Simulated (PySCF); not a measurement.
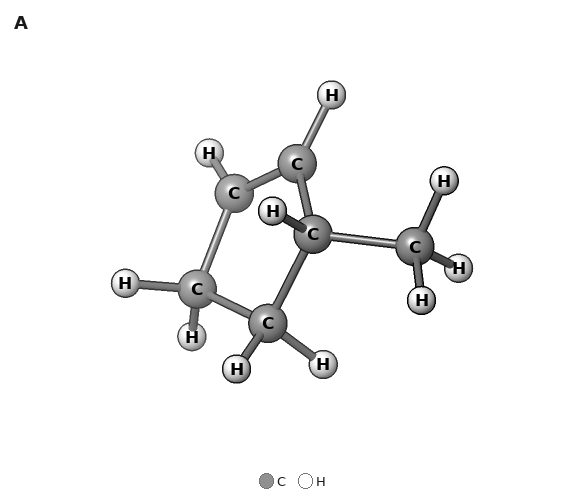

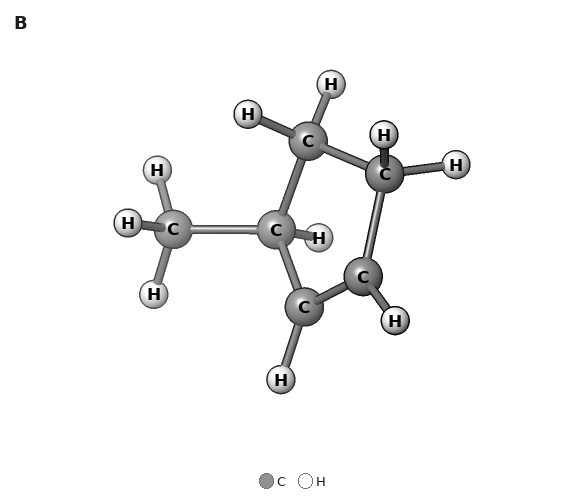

Atoms fade into the background with distance from the viewer. The geometry was computed by an optimisation with PBE0-D3(BJ)/def2-SVP. No frequency run is at hand to confirm it as a minimum.

**Are A and B the same structure? If not, how do they differ?**

No. They are enantiomers, mirror images that no rotation superimposes: A is C[C@H]1C=CCC1 (R), B is C[C@@H]1C=CCC1 (S). Their energies are equal.

The PBE0-D3(BJ)/def2-SVP geometry optimisation behind this (16 atoms in its input) took 2.3 min on one thread (processor not recorded).
